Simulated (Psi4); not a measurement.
Frequency calculation of SiH

- system: SiH, multiplicity 2, SMILES [SiH]
- method: r2SCAN/def2-TZVP, UKS (Psi4 1.11)

The geometry was optimised with r2SCAN/def2-TZVP.

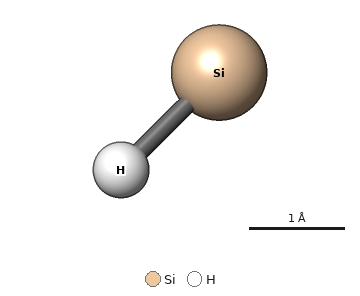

**Figure 1.** The structure as given in the input (ball-and-stick view, seen at an oblique angle). Bond lengths as drawn: H–Si 1.53 Å.

### Key numbers

| quantity | value |
| --- | --- |
| outcome | converged |
| total energy | −289.955959 hartree |
| basis functions | 43 |
| ⟨S²⟩ | 0.761 |
| dipole moment | 0.16 D |
| hardware | 1 thread of Intel Xeon @ 2.50GHz (Skylake/Cascade Lake), 12 GiB of memory available, shared host |
| wall time | 1.7 min |
| peak memory | 0.47 GiB |

### The input (run_ase.py)
```python
import numpy as np
from ase.calculators.psi4 import Psi4
from ase import Atoms
from ase.vibrations import Vibrations

atoms = Atoms(['Si', 'H'], positions=[
    [0.000000, 0.000000, -0.007533],
    [0.000000, 0.000000, 1.522832],
])
calc = Psi4(atoms=atoms, method='r2scan', basis='def2-TZVP', memory='1600MB', num_threads=1, charge=0, multiplicity=2, label='psi4-calc', reference='uks')
atoms.calc = calc

vib = Vibrations(atoms, delta=0.01)
vib.run()
vib.summary()
```

Command:
```bash
python run_ase.py
```

### Output
```
gradient() will perform analytic gradient computation.

   => Loading Basis Set <=

    Name: DEF2-TZVP
    Role: ORBITAL
    Keyword: BASIS

         ---------------------------------------------------------
                                   SCF
                              UKS Reference
                        1 Threads,   1525 MiB Core
         ---------------------------------------------------------

  ==> Geometry <==

    Molecular point group: c1
    Full point group: C_inf_v

    Geometry (in Angstrom), charge = 0, multiplicity = 2:

       Center              X                  Y                   Z               Mass
    ------------   -----------------  -----------------  -----------------  -----------------
         SI           0.000000000000     0.000000000000    -0.053559831354    27.976926534650
         H            0.000000000000     0.000000000000     1.486805168646     1.007825032230

  Running in c1 symmetry.

  Rotational constants: A = ************  B =      7.30354  C =      7.30354 [cm^-1]
  Rotational constants: A = ************  B = 218954.74131  C = 218954.74131 [MHz]
  Nuclear repulsion =    4.809561986529167

  Charge       = 0
  Multiplicity = 2
  Electrons    = 15
  Nalpha       = 8
  Nbeta        = 7

  ==> Algorithm <==

  SCF Algorithm Type is DF.
  DIIS enabled.
  MOM disabled.
  Fractional occupation disabled.
  Guess Type is SAD.
  Energy threshold   = 1.00e-08
  Density threshold  = 1.00e-08
  Integral threshold = 1.00e-12

  ==> Primary Basis <==

  Basis Set: DEF2-TZVP
    Blend: DEF2-TZVP
    Number of shells: 17
    Number of basis functions: 43
    Number of Cartesian functions: 48
    Spherical Harmonics?: true
    Max angular momentum: 3

  ==> DFT Potential <==

   => LibXC <=

    Version 7.1.2

   => Composite Functional: R2SCAN <=

    r2SCAN Meta-GGA XC Functional  (0.1021/acs.jpclett.0c02405)

    Deriv               =              1
    GGA                 =           TRUE
    Meta                =           TRUE

    Exchange Hybrid     =          FALSE
    MP2 Hybrid          =          FALSE

   => Exchange Functionals <=

    1.0000   XC_MGGA_X_R2SCAN

   => Correlation Functionals <=

    1.0000   XC_MGGA_C_R2SCAN

   => LibXC Density Thresholds  <==

    XC_MGGA_C_R2SCAN:  1.00E-15
    XC_MGGA_X_R2SCAN:  1.00E-11

   => Molecular Quadrature <=

    Radial Scheme          =       TREUTLER
    Pruning Scheme         =           NONE
    Nuclear Scheme         =       TREUTLER

    Blocking Scheme        =         OCTREE
    BS radius alpha        =              1
    Pruning alpha          =              1
    Radial Points          =             75
    Spherical Points       =            302
    Total Points           =          43209
    Total Blocks           =            393
    Max Points             =            256
    Max Functions          =             43
    Weights Tolerance      =       1.00E-15

   => Loading Basis Set <=

    Name: (DEF2-TZVP AUX)
    Role: JKFIT
    Keyword: DF_BASIS_SCF

  ==> Integral Setup <==

  DFHelper Memory: AOs need 0.003 GiB; user supplied 0.992 GiB.
  SCF_SUBTYPE=INCORE selected. In-core MEM_DF algorithm will be used.
  Using in-core AOs.

  ==> MemDFJK: Density-Fitted J/K Matrices <==

    J tasked:                   Yes
    K tasked:                    No
    wK tasked:                   No
    Memory [MiB]:              1016
    Algorithm:                 Core
    Schwarz Cutoff:           1E-12
    Mask sparsity (%):       0.0000
    Fitting Condition:        1E-10

   => Auxiliary Basis Set <=

  Basis Set: (DEF2-TZVP AUX)
    Blend: DEF2-UNIVERSAL-JKFIT
    Number of shells: 44
    Number of basis functions: 146
    Number of Cartesian functions: 175
    Spherical Harmonics?: true
    Max angular momentum: 4

  Cached 100.0% of DFT collocation blocks in 0.125 [GiB].

  Minimum eigenvalue in the overlap matrix is 2.0188029901E-02.
  Reciprocal condition number of the overlap matrix is 5.1101672062E-03.
    Using symmetric orthogonalization.

  ==> Pre-Iterations <==

  SCF Guess: Superposition of Atomic Densities via on-the-fly atomic UHF (no occupation information).

   -------------------------
    Irrep   Nso     Nmo
   -------------------------
     A         43      43
   -------------------------
    Total      43      43
   -------------------------

  ==> Iterations <==

                           Total Energy        Delta E     RMS |[F,P]|

   @DF-UKS iter SAD:  -289.60853715920098   -2.89609e+02   0.00000e+00
   @DF-UKS iter   1:  -289.93021799255041   -3.21681e-01   6.50713e-03 DIIS/ADIIS
   @DF-UKS iter   2:  -289.94937440833951   -1.91564e-02   3.66077e-03 DIIS/ADIIS
   @DF-UKS iter   3:  -289.95583362662700   -6.45922e-03   2.21194e-04 DIIS/ADIIS
   @DF-UKS iter   4:  -289.95590901082528   -7.53842e-05   1.05865e-04 DIIS/ADIIS
   @DF-UKS iter   5:  -289.95592934534102   -2.03345e-05   3.18903e-05 DIIS
   @DF-UKS iter   6:  -289.95593164298856   -2.29765e-06   4.34694e-06 DIIS
   @DF-UKS iter   7:  -289.95593171464003   -7.16515e-08   1.49277e-06 DIIS
   @DF-UKS iter   8:  -289.95593172502652   -1.03865e-08   5.17867e-07 DIIS
   @DF-UKS iter   9:  -289.95593172650399   -1.47747e-09   1.47485e-07 DIIS
   @DF-UKS iter  10:  -289.95593172675075   -2.46757e-10   1.07754e-07 DIIS
   @DF-UKS iter  11:  -289.95593172694726   -1.96508e-10   1.07385e-07 DIIS
   @DF-UKS iter  12:  -289.95593172698398   -3.67208e-11   1.07428e-07 DIIS
   @DF-UKS iter  13:  -289.95593171667122    1.03128e-08   9.49286e-08 DIIS
   @DF-UKS iter  14:  -289.95593169513228    2.15389e-08   1.89471e-07 DIIS
   @DF-UKS iter  15:  -289.95593168768050    7.45177e-09   4.96394e-07 DIIS
   @DF-UKS iter  16:  -289.95593168271694    4.96357e-09   5.89534e-07 DIIS
   @DF-UKS iter  17:  -289.95593168256732    1.49612e-10   5.41169e-07 DIIS
   @DF-UKS iter  18:  -289.95593168223820    3.29123e-10   4.02114e-07 DIIS
   @DF-UKS iter  19:  -289.95593168225656   -1.83604e-11   1.23742e-07 DIIS
   @DF-UKS iter  20:  -289.95593168230317   -4.66116e-11   3.45092e-08 DIIS
   @DF-UKS iter  21:  -289.95593168228726    1.59162e-11   2.00683e-08 DIIS
   @DF-UKS iter  22:  -289.95593168228856   -1.30740e-12   3.79299e-09 DIIS
  Energy and wave function converged.

  ==> Post-Iterations <==

   Electrons on quadrature grid:
      Nalpha   =    7.9999998910 ; deviation = -1.090e-07
      Nbeta    =    6.9999998825 ; deviation = -1.175e-07
      Ntotal   =   14.9999997735 ; deviation = -2.265e-07

   @Spin Contamination Metric:   1.072208229E-02
   @S^2 Expected:                7.500000000E-01
   @S^2 Observed:                7.607220823E-01
   @S   Expected:                5.000000000E-01
   @S   Observed:                5.000000000E-01

    Orbital Energies [Eh]
    ---------------------

    Alpha Occupied:

       1A    -65.858376     2A     -5.230678     3A     -3.578677
       4A     -3.573032     5A     -3.566903     6A     -0.459208
       7A     -0.256861     8A     -0.177737

    Alpha Virtual:

       9A     -0.146961    10A      0.028387    11A      0.157830
      12A      0.170842    13A      0.174484    14A      0.189007
      15A      0.190204    16A      0.192371    17A      0.205151
      18A      0.208447    19A      0.362498    20A      0.479798
      21A      0.934645    22A      0.939378    23A      0.941393
      24A      0.945000    25A      0.947702    26A      0.958655
      27A      0.985772    28A      0.996546    29A      0.996801
      30A      1.000207    31A      1.006629    32A      1.174955
      33A      1.231594    34A      1.245225    35A      1.361556
      36A      1.892775    37A      1.895949    38A      2.260292
      39A      2.679424    40A      5.989187    41A      6.000784
      42A      6.080610    43A      9.382518

    Beta Occupied:

       1A    -65.854408     2A     -5.228108     3A     -3.576588
       4A     -3.564759     5A     -3.562897     6A     -0.430286
       7A     -0.245707

    Beta Virtual:

       8A     -0.136566     9A     -0.085935    10A      0.045623
      11A      0.176070    12A      0.189392    13A      0.216097
      14A      0.218594    15A      0.229862    16A      0.242261
      17A      0.248600    18A      0.249701    19A      0.388030
      20A      0.482964    21A      0.935519    22A      0.951352
      23A      0.964536    24A      0.979231    25A      0.981445
      26A      0.984538    27A      1.015441    28A      1.034789
      29A      1.038589    30A      1.058402    31A      1.059784
      32A      1.195115    33A      1.268406    34A      1.295298
      35A      1.353657    36A      1.872536    37A      1.882531
      38A      2.242445    39A      2.668565    40A      5.995299
      41A      6.015878    42A      6.079422    43A      9.385318

    Final Occupation by Irrep:
              A
    DOCC [     7 ]
    SOCC [     1 ]
    NA   [     8 ]
    NB   [     7 ]

  @DF-UKS Final Energy:  -289.95593168228856

   => Energetics <=

    Nuclear Repulsion Energy =              4.8095619865291672
    One-Electron Energy =                -410.8936181567480617
    Two-Electron Energy =                 137.2843425145917990
    DFT Exchange-Correlation Energy =     -21.1562180266614668
    Empirical Dispersion Energy =           0.0000000000000000
    VV10 Nonlocal Energy =                  0.0000000000000000
    Total Energy =                       -289.9559316822885648

  UHF NO Occupations:
  HONO-2 :    6  A 1.9996463
  HONO-1 :    7  A 1.9949844
  HONO-0 :    8  A 1.0000000
  LUNO+0 :    9  A 0.0050156
  LUNO+1 :   10  A 0.0003537
  LUNO+2 :   11  A 0.0000031
  LUNO+3 :   12  A 0.0000006

Computation Completed

Properties will be evaluated at   0.000000,   0.000000,   0.000000 [a0]

Properties computed using the SCF density matrix

 Multipole Moments:

 ------------------------------------------------------------------------------------
     Multipole            Electronic (a.u.)      Nuclear  (a.u.)        Total (a.u.)
 ------------------------------------------------------------------------------------

 L = 1.  Multiply by 2.5417464519 to convert [e a0] to [Debye]
 Dipole X            :         -0.0000000            0.0000000           -0.0000000
 Dipole Y            :         -0.0000000            0.0000000           -0.0000000
 Dipole Z            :         -1.3410026            1.3926668            0.0516642
 Magnitude           :                                                    0.0516642

 ------------------------------------------------------------------------------------

	total time  =          7 seconds =       0.12 minutes

         ------------------------------------------------------------
                                   SCF GRAD
         ------------------------------------------------------------

  ==> Geometry <==

    Molecular point group: c1
    Full point group: C_inf_v

    Geometry (in Angstrom), charge = 0, multiplicity = 2:

       Center              X                  Y                   Z               Mass
    ------------   -----------------  -----------------  -----------------  -----------------
         SI           0.000000000000     0.000000000000    -0.053559831354    27.976926534650
         H            0.000000000000     0.000000000000     1.486805168646     1.007825032230

  Nuclear repulsion =    4.809561986529167

  ==> Basis Set <==

  Basis Set: DEF2-TZVP
    Blend: DEF2-TZVP
    Number of shells: 17
    Number of basis functions: 43
    Number of Cartesian functions: 48
    Spherical Harmonics?: true
    Max angular momentum: 3

  ==> DFJKGrad: Density-Fitted SCF Gradients <==

    Gradient:                    1
    J tasked:                  Yes
    K tasked:                   No
    wK tasked:                  No
    Integrals threads:           1
    Memory [MiB]:             1144
    Schwarz Cutoff:          1E-12
    Fitting Condition:       1E-10

   => Auxiliary Basis Set <=

  Basis Set: (DEF2-TZVP AUX)
    Blend: DEF2-UNIVERSAL-JKFIT
    Number of shells: 44
    Number of basis functions: 146
    Number of Cartesian functions: 175
    Spherical Harmonics?: true
    Max angular momentum: 4

  ==> DFT Potential <==

   => LibXC <=

    Version 7.1.2

   => Composite Functional: R2SCAN <=

    r2SCAN Meta-GGA XC Functional  (0.1021/acs.jpclett.0c02405)

    Deriv               =              1
    GGA                 =           TRUE
    Meta                =           TRUE

    Exchange Hybrid     =          FALSE
    MP2 Hybrid          =          FALSE

   => Exchange Functionals <=

    1.0000   XC_MGGA_X_R2SCAN

   => Correlation Functionals <=

    1.0000   XC_MGGA_C_R2SCAN

   => LibXC Density Thresholds  <==

    XC_MGGA_C_R2SCAN:  1.00E-15
    XC_MGGA_X_R2SCAN:  1.00E-11

   => Molecular Quadrature <=

    Radial Scheme          =       TREUTLER
    Pruning Scheme         =           NONE
    Nuclear Scheme         =       TREUTLER

    Blocking Scheme        =         OCTREE
    BS radius alpha        =              1
    Pruning alpha          =              1
    Radial Points          =             75
    Spherical Points       =            302
    Total Points           =          43209
    Total Blocks           =            393
    Max Points             =            256
    Max Functions          =             43
    Weights Tolerance      =       1.00E-15

  -Total Gradient:
     Atom            X                  Y                   Z
    ------   -----------------  -----------------  -----------------
       1       -0.000000000015    -0.000000000004    -0.002496340971
       2        0.000000000014     0.000000000004     0.002832848910

	total time  =          1 seconds =       0.02 minutes
```

### Standard output
```
---------------------
  #    meV     cm^-1
---------------------
  0    1.7i     13.6i
  1    1.4i     11.1i
  2    0.9i      7.2i
  3    3.4      27.2
  4    3.6      28.9
  5  250.0    2016.5
---------------------
Zero-point energy: 0.128 eV
```
